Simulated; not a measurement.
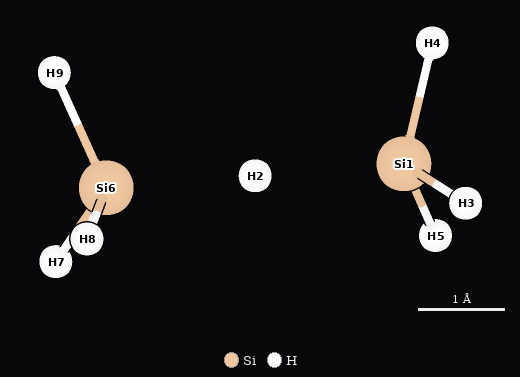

Fig. 1: The structure as given in the input (ball-and-stick view, seen at a tilt; atoms are numbered from 1 in the order of the input).

Run report: Si2H7, molecular dynamics (part 1 of 4)

- system: Si2H7, multiplicity 2
- method: UKS BHLYP/6-31G*

It belongs to a series of runs on one base structure; here: dynamics from the highest image of the converged band. Figures and captions count atoms from 1; the log counts them from 0 in places.

### Log
```
Engine: dft, aarch64-unknown-linux-gnu
Functional definition: BHLYP
  parameter a = 0.5
  exchange = (1 - a)*b88_x + a*exact_x
  correlation = lyp_c
577 factors; integrals over basis functions are off by at most 7.5e-4 eV
mean field evaluation 1: about -15865.0768 eV, gradient 4.9e0 eV
mean field evaluation 2: about -15865.3173 eV, gradient 1.3e0 eV
mean field evaluation 4: about -15865.3664 eV, gradient 4.8e-1 eV
mean field evaluation 8: about -15865.3698 eV, gradient 6.2e-3 eV
mean field -15865.36984729 eV, -583.0415879538 hartree, gradient 3.1e-5 eV, S^2 0.759491; 0 other end points of the search recorded, 0 dependent functions left out
the calculation of the forces begins
reference -15865.37002610 eV, -583.0415945252 hartree; 18, 17 occupied and 34, 35 virtual orbitals, 577 factors
md step     0: t =     0.00 fs  T =   300.0 K  F+E_penalty+E_count = -15865.36984729 eV  E_kin = 0.271446 eV  conserved = -15865.09840129 eV  (24 SCF iters)
these checks for a lower state are left out or cut short: starts, cluster_reference, orbital_swaps, neighbouring_geometries, increment
577 factors; integrals over basis functions are off by at most 7.5e-4 eV
mean field evaluation 16: about -15865.3631 eV, gradient 4.1e-1 eV
mean field -15865.36499251 eV, -583.0414095441 hartree, gradient 2.5e-5 eV, S^2 0.759437; 0 other end points of the search recorded, 0 dependent functions left out
the calculation of the forces begins
reference -15865.36517121 eV, -583.0414161111 hartree; 18, 17 occupied and 34, 35 virtual orbitals, 577 factors
md step     1: t =     0.50 fs  T =   294.6 K  F+E_penalty+E_count = -15865.36499251 eV  E_kin = 0.266591 eV  conserved = -15865.09840127 eV  (23 SCF iters)
[... from here on the SCF iterations and repeated set-up lines of each step are left out, up to the last step ...]
md step     2: t =     1.00 fs  T =   279.2 K  F+E_penalty+E_count = -15865.35094715 eV  E_kin = 0.252657 eV  conserved = -15865.09829024 eV  (23 SCF iters)
md step     3: t =     1.50 fs  T =   256.0 K  F+E_penalty+E_count = -15865.32967616 eV  E_kin = 0.231603 eV  conserved = -15865.09807359 eV  (23 SCF iters)
md step     4: t =     2.00 fs  T =   228.7 K  F+E_penalty+E_count = -15865.30475393 eV  E_kin = 0.206963 eV  conserved = -15865.09779115 eV  (23 SCF iters)
md step     5: t =     2.50 fs  T =   202.5 K  F+E_penalty+E_count = -15865.28071946 eV  E_kin = 0.183207 eV  conserved = -15865.09751285 eV  (24 SCF iters)
md step     6: t =     3.00 fs  T =   182.0 K  F+E_penalty+E_count = -15865.26198816 eV  E_kin = 0.164670 eV  conserved = -15865.09731842 eV  (24 SCF iters)
md step     7: t =     3.50 fs  T =   170.6 K  F+E_penalty+E_count = -15865.25163886 eV  E_kin = 0.154374 eV  conserved = -15865.09726444 eV  (24 SCF iters)
md step     8: t =     4.00 fs  T =   169.3 K  F+E_penalty+E_count = -15865.25055443 eV  E_kin = 0.153194 eV  conserved = -15865.09736001 eV  (24 SCF iters)
md step     9: t =     4.50 fs  T =   176.5 K  F+E_penalty+E_count = -15865.25728739 eV  E_kin = 0.159725 eV  conserved = -15865.09756268 eV  (24 SCF iters)
md step    10: t =     5.00 fs  T =   188.9 K  F+E_penalty+E_count = -15865.26869788 eV  E_kin = 0.170897 eV  conserved = -15865.09780132 eV  (24 SCF iters)
md step    11: t =     5.50 fs  T =   202.3 K  F+E_penalty+E_count = -15865.28103980 eV  E_kin = 0.183032 eV  conserved = -15865.09800777 eV  (24 SCF iters)
md step    12: t =     6.00 fs  T =   213.2 K  F+E_penalty+E_count = -15865.29101923 eV  E_kin = 0.192878 eV  conserved = -15865.09814126 eV  (24 SCF iters)
md step    13: t =     6.50 fs  T =   219.1 K  F+E_penalty+E_count = -15865.29645592 eV  E_kin = 0.198260 eV  conserved = -15865.09819578 eV  (24 SCF iters)
md step    14: t =     7.00 fs  T =   219.1 K  F+E_penalty+E_count = -15865.29643203 eV  E_kin = 0.198241 eV  conserved = -15865.09819072 eV  (24 SCF iters)
md step    15: t =     7.50 fs  T =   213.2 K  F+E_penalty+E_count = -15865.29104397 eV  E_kin = 0.192889 eV  conserved = -15865.09815476 eV  (24 SCF iters)
md step    16: t =     8.00 fs  T =   202.1 K  F+E_penalty+E_count = -15865.28098376 eV  E_kin = 0.182871 eV  conserved = -15865.09811227 eV  (24 SCF iters)
md step    17: t =     8.50 fs  T =   186.9 K  F+E_penalty+E_count = -15865.26716954 eV  E_kin = 0.169096 eV  conserved = -15865.09807332 eV  (24 SCF iters)
md step    18: t =     9.00 fs  T =   168.6 K  F+E_penalty+E_count = -15865.25057878 eV  E_kin = 0.152549 eV  conserved = -15865.09802946 eV  (24 SCF iters)
md step    19: t =     9.50 fs  T =   148.5 K  F+E_penalty+E_count = -15865.23234171 eV  E_kin = 0.134383 eV  conserved = -15865.09795901 eV  (24 SCF iters)
md step    20: t =    10.00 fs  T =   128.4 K  F+E_penalty+E_count = -15865.21403160 eV  E_kin = 0.116194 eV  conserved = -15865.09783745 eV  (25 SCF iters)
md step    21: t =    10.50 fs  T =   110.9 K  F+E_penalty+E_count = -15865.19797865 eV  E_kin = 0.100323 eV  conserved = -15865.09765588 eV  (24 SCF iters)
md step    22: t =    11.00 fs  T =    99.4 K  F+E_penalty+E_count = -15865.18734308 eV  E_kin = 0.089905 eV  conserved = -15865.09743843 eV  (24 SCF iters)
md step    23: t =    11.50 fs  T =    97.8 K  F+E_penalty+E_count = -15865.18570501 eV  E_kin = 0.088458 eV  conserved = -15865.09724663 eV  (23 SCF iters)
md step    24: t =    12.00 fs  T =   109.4 K  F+E_penalty+E_count = -15865.19611508 eV  E_kin = 0.098953 eV  conserved = -15865.09716238 eV  (23 SCF iters)
md step    25: t =    12.50 fs  T =   135.5 K  F+E_penalty+E_count = -15865.21986821 eV  E_kin = 0.122616 eV  conserved = -15865.09725232 eV  (23 SCF iters)
md step    26: t =    13.00 fs  T =   174.6 K  F+E_penalty+E_count = -15865.25553409 eV  E_kin = 0.158005 eV  conserved = -15865.09752916 eV  (23 SCF iters)
md step    27: t =    13.50 fs  T =   222.0 K  F+E_penalty+E_count = -15865.29879130 eV  E_kin = 0.200853 eV  conserved = -15865.09793873 eV  (23 SCF iters)
md step    28: t =    14.00 fs  T =   270.6 K  F+E_penalty+E_count = -15865.34326533 eV  E_kin = 0.244888 eV  conserved = -15865.09837768 eV  (24 SCF iters)
md step    29: t =    14.50 fs  T =   313.2 K  F+E_penalty+E_count = -15865.38209983 eV  E_kin = 0.283366 eV  conserved = -15865.09873341 eV  (24 SCF iters)
md step    30: t =    15.00 fs  T =   343.4 K  F+E_penalty+E_count = -15865.40967986 eV  E_kin = 0.310759 eV  conserved = -15865.09892065 eV  (24 SCF iters)
md step    31: t =    15.50 fs  T =   358.1 K  F+E_penalty+E_count = -15865.42294895 eV  E_kin = 0.324046 eV  conserved = -15865.09890249 eV  (23 SCF iters)
md step    32: t =    16.00 fs  T =   357.3 K  F+E_penalty+E_count = -15865.42198994 eV  E_kin = 0.323295 eV  conserved = -15865.09869496 eV  (25 SCF iters)
md step    33: t =    16.50 fs  T =   344.2 K  F+E_penalty+E_count = -15865.40978815 eV  E_kin = 0.311428 eV  conserved = -15865.09836038 eV  (25 SCF iters)
md step    34: t =    17.00 fs  T =   324.1 K  F+E_penalty+E_count = -15865.39127413 eV  E_kin = 0.293281 eV  conserved = -15865.09799293 eV  (25 SCF iters)
md step    35: t =    17.50 fs  T =   303.0 K  F+E_penalty+E_count = -15865.37188238 eV  E_kin = 0.274189 eV  conserved = -15865.09769333 eV  (25 SCF iters)
md step    36: t =    18.00 fs  T =   285.7 K  F+E_penalty+E_count = -15865.35601500 eV  E_kin = 0.258478 eV  conserved = -15865.09753691 eV  (25 SCF iters)
md step    37: t =    18.50 fs  T =   274.5 K  F+E_penalty+E_count = -15865.34589164 eV  E_kin = 0.248344 eV  conserved = -15865.09754799 eV  (25 SCF iters)
md step    38: t =    19.00 fs  T =   269.1 K  F+E_penalty+E_count = -15865.34117527 eV  E_kin = 0.243482 eV  conserved = -15865.09769327 eV  (25 SCF iters)
md step    39: t =    19.50 fs  T =   267.0 K  F+E_penalty+E_count = -15865.33946672 eV  E_kin = 0.241567 eV  conserved = -15865.09790020 eV  (25 SCF iters)
md step    40: t =    20.00 fs  T =   264.5 K  F+E_penalty+E_count = -15865.33739310 eV  E_kin = 0.239303 eV  conserved = -15865.09809014 eV  (25 SCF iters)
md step    41: t =    20.50 fs  T =   258.2 K  F+E_penalty+E_count = -15865.33180760 eV  E_kin = 0.233601 eV  conserved = -15865.09820626 eV  (25 SCF iters)
md step    42: t =    21.00 fs  T =   245.9 K  F+E_penalty+E_count = -15865.32067692 eV  E_kin = 0.222451 eV  conserved = -15865.09822585 eV  (24 SCF iters)
md step    43: t =    21.50 fs  T =   226.9 K  F+E_penalty+E_count = -15865.30346248 eV  E_kin = 0.205306 eV  conserved = -15865.09815665 eV  (24 SCF iters)
md step    44: t =    22.00 fs  T =   202.3 K  F+E_penalty+E_count = -15865.28103804 eV  E_kin = 0.183014 eV  conserved = -15865.09802399 eV  (24 SCF iters)
md step    45: t =    22.50 fs  T =   174.0 K  F+E_penalty+E_count = -15865.25531924 eV  E_kin = 0.157460 eV  conserved = -15865.09785881 eV  (24 SCF iters)
md step    46: t =    23.00 fs  T =   144.9 K  F+E_penalty+E_count = -15865.22878926 eV  E_kin = 0.131100 eV  conserved = -15865.09768930 eV  (24 SCF iters)
md step    47: t =    23.50 fs  T =   117.7 K  F+E_penalty+E_count = -15865.20405247 eV  E_kin = 0.106515 eV  conserved = -15865.09753714 eV  (24 SCF iters)
md step    48: t =    24.00 fs  T =    95.1 K  F+E_penalty+E_count = -15865.18348063 eV  E_kin = 0.086064 eV  conserved = -15865.09741666 eV  (23 SCF iters)
md step    49: t =    24.50 fs  T =    79.2 K  F+E_penalty+E_count = -15865.16896816 eV  E_kin = 0.071631 eV  conserved = -15865.09733678 eV  (23 SCF iters)
md step    50: t =    25.00 fs  T =    71.3 K  F+E_penalty+E_count = -15865.16178136 eV  E_kin = 0.064480 eV  conserved = -15865.09730126 eV  (22 SCF iters)
md step    51: t =    25.50 fs  T =    72.0 K  F+E_penalty+E_count = -15865.16248549 eV  E_kin = 0.065175 eV  conserved = -15865.09731085 eV  (23 SCF iters)
md step    52: t =    26.00 fs  T =    81.3 K  F+E_penalty+E_count = -15865.17092752 eV  E_kin = 0.073564 eV  conserved = -15865.09736382 eV  (24 SCF iters)
md step    53: t =    26.50 fs  T =    98.2 K  F+E_penalty+E_count = -15865.18626461 eV  E_kin = 0.088808 eV  conserved = -15865.09745617 eV  (24 SCF iters)
md step    54: t =    27.00 fs  T =   121.0 K  F+E_penalty+E_count = -15865.20703553 eV  E_kin = 0.109454 eV  conserved = -15865.09758133 eV  (24 SCF iters)
md step    55: t =    27.50 fs  T =   147.6 K  F+E_penalty+E_count = -15865.23128044 eV  E_kin = 0.133552 eV  conserved = -15865.09772821 eV  (24 SCF iters)
md step    56: t =    28.00 fs  T =   175.6 K  F+E_penalty+E_count = -15865.25672733 eV  E_kin = 0.158846 eV  conserved = -15865.09788124 eV  (24 SCF iters)
md step    57: t =    28.50 fs  T =   202.3 K  F+E_penalty+E_count = -15865.28105687 eV  E_kin = 0.183038 eV  conserved = -15865.09801871 eV  (24 SCF iters)
md step    58: t =    29.00 fs  T =   225.6 K  F+E_penalty+E_count = -15865.30225528 eV  E_kin = 0.204141 eV  conserved = -15865.09811454 eV  (24 SCF iters)
md step    59: t =    29.50 fs  T =   244.1 K  F+E_penalty+E_count = -15865.31902682 eV  E_kin = 0.220884 eV  conserved = -15865.09814275 eV  (25 SCF iters)
md step    60: t =    30.00 fs  T =   257.6 K  F+E_penalty+E_count = -15865.33118683 eV  E_kin = 0.233099 eV  conserved = -15865.09808741 eV  (25 SCF iters)
md step    61: t =    30.50 fs  T =   267.4 K  F+E_penalty+E_count = -15865.33988620 eV  E_kin = 0.241932 eV  conserved = -15865.09795425 eV  (25 SCF iters)
md step    62: t =    31.00 fs  T =   276.0 K  F+E_penalty+E_count = -15865.34748678 eV  E_kin = 0.249705 eV  conserved = -15865.09778134 eV  (26 SCF iters)
md step    63: t =    31.50 fs  T =   286.6 K  F+E_penalty+E_count = -15865.35695299 eV  E_kin = 0.259317 eV  conserved = -15865.09763644 eV  (24 SCF iters)
md step    64: t =    32.00 fs  T =   302.0 K  F+E_penalty+E_count = -15865.37080985 eV  E_kin = 0.273213 eV  conserved = -15865.09759664 eV  (24 SCF iters)
md step    65: t =    32.50 fs  T =   323.0 K  F+E_penalty+E_count = -15865.38997815 eV  E_kin = 0.292264 eV  conserved = -15865.09771429 eV  (24 SCF iters)
md step    66: t =    33.00 fs  T =   348.1 K  F+E_penalty+E_count = -15865.41299272 eV  E_kin = 0.315007 eV  conserved = -15865.09798609 eV  (24 SCF iters)
md step    67: t =    33.50 fs  T =   373.2 K  F+E_penalty+E_count = -15865.43606164 eV  E_kin = 0.337718 eV  conserved = -15865.09834342 eV  (24 SCF iters)
md step    68: t =    34.00 fs  T =   392.8 K  F+E_penalty+E_count = -15865.45410292 eV  E_kin = 0.355430 eV  conserved = -15865.09867248 eV  (24 SCF iters)
md step    69: t =    34.50 fs  T =   401.8 K  F+E_penalty+E_count = -15865.46245371 eV  E_kin = 0.363598 eV  conserved = -15865.09885585 eV  (24 SCF iters)
md step    70: t =    35.00 fs  T =   397.7 K  F+E_penalty+E_count = -15865.45862781 eV  E_kin = 0.359810 eV  conserved = -15865.09881782 eV  (24 SCF iters)
md step    71: t =    35.50 fs  T =   381.2 K  F+E_penalty+E_count = -15865.44343541 eV  E_kin = 0.344877 eV  conserved = -15865.09855808 eV  (23 SCF iters)
md step    72: t =    36.00 fs  T =   356.8 K  F+E_penalty+E_count = -15865.42097085 eV  E_kin = 0.322812 eV  conserved = -15865.09815885 eV  (24 SCF iters)
md step    73: t =    36.50 fs  T =   331.1 K  F+E_penalty+E_count = -15865.39736987 eV  E_kin = 0.299613 eV  conserved = -15865.09775726 eV  (24 SCF iters)
md step    74: t =    37.00 fs  T =   310.8 K  F+E_penalty+E_count = -15865.37874913 eV  E_kin = 0.281259 eV  conserved = -15865.09749054 eV  (24 SCF iters)
md step    75: t =    37.50 fs  T =   300.3 K  F+E_penalty+E_count = -15865.36915710 eV  E_kin = 0.271722 eV  conserved = -15865.09743485 eV  (24 SCF iters)
md step    76: t =    38.00 fs  T =   300.5 K  F+E_penalty+E_count = -15865.36942913 eV  E_kin = 0.271854 eV  conserved = -15865.09757511 eV  (24 SCF iters)
md step    77: t =    38.50 fs  T =   309.0 K  F+E_penalty+E_count = -15865.37738807 eV  E_kin = 0.279564 eV  conserved = -15865.09782367 eV  (24 SCF iters)
md step    78: t =    39.00 fs  T =   321.7 K  F+E_penalty+E_count = -15865.38912506 eV  E_kin = 0.291051 eV  conserved = -15865.09807368 eV  (24 SCF iters)
md step    79: t =    39.50 fs  T =   334.2 K  F+E_penalty+E_count = -15865.40060457 eV  E_kin = 0.302358 eV  conserved = -15865.09824706 eV  (24 SCF iters)
md step    80: t =    40.00 fs  T =   343.2 K  F+E_penalty+E_count = -15865.40886868 eV  E_kin = 0.310552 eV  conserved = -15865.09831627 eV  (24 SCF iters)
md step    81: t =    40.50 fs  T =   347.3 K  F+E_penalty+E_count = -15865.41250375 eV  E_kin = 0.314206 eV  conserved = -15865.09829779 eV  (24 SCF iters)
md step    82: t =    41.00 fs  T =   346.2 K  F+E_penalty+E_count = -15865.41145369 eV  E_kin = 0.313224 eV  conserved = -15865.09822933 eV  (24 SCF iters)
md step    83: t =    41.50 fs  T =   340.8 K  F+E_penalty+E_count = -15865.40649026 eV  E_kin = 0.308340 eV  conserved = -15865.09814997 eV  (24 SCF iters)
md step    84: t =    42.00 fs  T =   332.2 K  F+E_penalty+E_count = -15865.39864639 eV  E_kin = 0.300560 eV  conserved = -15865.09808591 eV  (25 SCF iters)
md step    85: t =    42.50 fs  T =   321.4 K  F+E_penalty+E_count = -15865.38882144 eV  E_kin = 0.290775 eV  conserved = -15865.09804624 eV  (24 SCF iters)
md step    86: t =    43.00 fs  T =   309.0 K  F+E_penalty+E_count = -15865.37764294 eV  E_kin = 0.279620 eV  conserved = -15865.09802274 eV  (24 SCF iters)
md step    87: t =    43.50 fs  T =   295.7 K  F+E_penalty+E_count = -15865.36558766 eV  E_kin = 0.267594 eV  conserved = -15865.09799355 eV  (23 SCF iters)
md step    88: t =    44.00 fs  T =   282.2 K  F+E_penalty+E_count = -15865.35330108 eV  E_kin = 0.255370 eV  conserved = -15865.09793111 eV  (23 SCF iters)
md step    89: t =    44.50 fs  T =   269.9 K  F+E_penalty+E_count = -15865.34199472 eV  E_kin = 0.244181 eV  conserved = -15865.09781341 eV  (24 SCF iters)
md step    90: t =    45.00 fs  T =   260.9 K  F+E_penalty+E_count = -15865.33374466 eV  E_kin = 0.236107 eV  conserved = -15865.09763757 eV  (23 SCF iters)
md step    91: t =    45.50 fs  T =   258.7 K  F+E_penalty+E_count = -15865.33148386 eV  E_kin = 0.234051 eV  conserved = -15865.09743291 eV  (24 SCF iters)
md step    92: t =    46.00 fs  T =   266.6 K  F+E_penalty+E_count = -15865.33851914 eV  E_kin = 0.241258 eV  conserved = -15865.09726111 eV  (24 SCF iters)
md step    93: t =    46.50 fs  T =   287.8 K  F+E_penalty+E_count = -15865.35757427 eV  E_kin = 0.260374 eV  conserved = -15865.09720063 eV  (24 SCF iters)
md step    94: t =    47.00 fs  T =   323.0 K  F+E_penalty+E_count = -15865.38960546 eV  E_kin = 0.292289 eV  conserved = -15865.09731647 eV  (24 SCF iters)
md step    95: t =    47.50 fs  T =   370.5 K  F+E_penalty+E_count = -15865.43284352 eV  E_kin = 0.335215 eV  conserved = -15865.09762808 eV  (24 SCF iters)
md step    96: t =    48.00 fs  T =   424.9 K  F+E_penalty+E_count = -15865.48252628 eV  E_kin = 0.384430 eV  conserved = -15865.09809607 eV  (24 SCF iters)
md step    97: t =    48.50 fs  T =   478.4 K  F+E_penalty+E_count = -15865.53153610 eV  E_kin = 0.432907 eV  conserved = -15865.09862861 eV  (24 SCF iters)
md step    98: t =    49.00 fs  T =   522.4 K  F+E_penalty+E_count = -15865.57182527 eV  E_kin = 0.472717 eV  conserved = -15865.09910804 eV  (24 SCF iters)
md step    99: t =    49.50 fs  T =   549.1 K  F+E_penalty+E_count = -15865.59625449 eV  E_kin = 0.496838 eV  conserved = -15865.09941603 eV  (24 SCF iters)
md step   100: t =    50.00 fs  T =   553.7 K  F+E_penalty+E_count = -15865.60042721 eV  E_kin = 0.500969 eV  conserved = -15865.09945842 eV  (24 SCF iters)
md step   101: t =    50.50 fs  T =   535.9 K  F+E_penalty+E_count = -15865.58412210 eV  E_kin = 0.484931 eV  conserved = -15865.09919062 eV  (23 SCF iters)
md step   102: t =    51.00 fs  T =   500.9 K  F+E_penalty+E_count = -15865.55191484 eV  E_kin = 0.453267 eV  conserved = -15865.09864734 eV  (23 SCF iters)
md step   103: t =    51.50 fs  T =   458.2 K  F+E_penalty+E_count = -15865.51255253 eV  E_kin = 0.414592 eV  conserved = -15865.09796073 eV  (24 SCF iters)
md step   104: t =    52.00 fs  T =   419.4 K  F+E_penalty+E_count = -15865.47685016 eV  E_kin = 0.379511 eV  conserved = -15865.09733945 eV  (23 SCF iters)
md step   105: t =    52.50 fs  T =   395.1 K  F+E_penalty+E_count = -15865.45448711 eV  E_kin = 0.357496 eV  conserved = -15865.09699062 eV  (23 SCF iters)
md step   106: t =    53.00 fs  T =   391.1 K  F+E_penalty+E_count = -15865.45088065 eV  E_kin = 0.353862 eV  conserved = -15865.09701831 eV  (25 SCF iters)
md step   107: t =    53.50 fs  T =   407.0 K  F+E_penalty+E_count = -15865.46561252 eV  E_kin = 0.368242 eV  conserved = -15865.09737091 eV  (23 SCF iters)
md step   108: t =    54.00 fs  T =   436.9 K  F+E_penalty+E_count = -15865.49317607 eV  E_kin = 0.395298 eV  conserved = -15865.09787790 eV  (23 SCF iters)
md step   109: t =    54.50 fs  T =   472.1 K  F+E_penalty+E_count = -15865.52550486 eV  E_kin = 0.427156 eV  conserved = -15865.09834931 eV  (24 SCF iters)
md step   110: t =    55.00 fs  T =   504.2 K  F+E_penalty+E_count = -15865.55485476 eV  E_kin = 0.456193 eV  conserved = -15865.09866179 eV  (24 SCF iters)
md step   111: t =    55.50 fs  T =   527.2 K  F+E_penalty+E_count = -15865.57576482 eV  E_kin = 0.476980 eV  conserved = -15865.09878446 eV  (24 SCF iters)
md step   112: t =    56.00 fs  T =   538.1 K  F+E_penalty+E_count = -15865.58565296 eV  E_kin = 0.486897 eV  conserved = -15865.09875594 eV  (24 SCF iters)
md step   113: t =    56.50 fs  T =   536.8 K  F+E_penalty+E_count = -15865.58435311 eV  E_kin = 0.485713 eV  conserved = -15865.09863985 eV  (24 SCF iters)
md step   114: t =    57.00 fs  T =   524.7 K  F+E_penalty+E_count = -15865.57321312 eV  E_kin = 0.474721 eV  conserved = -15865.09849244 eV  (24 SCF iters)
```

Run time: the BHLYP/6-31G* dynamics run behind this (9 atoms in its input) took 6.5 min of wall time on one thread of Arm Neoverse V2, with a peak memory of 0.13 GiB. The command was `dft run input.yaml --threads 1 --pin off --max-ram 2048MiB --backend cpu --events-out ev --progress --plain --runs-dir out`. The host was shared, and the program was a development build.
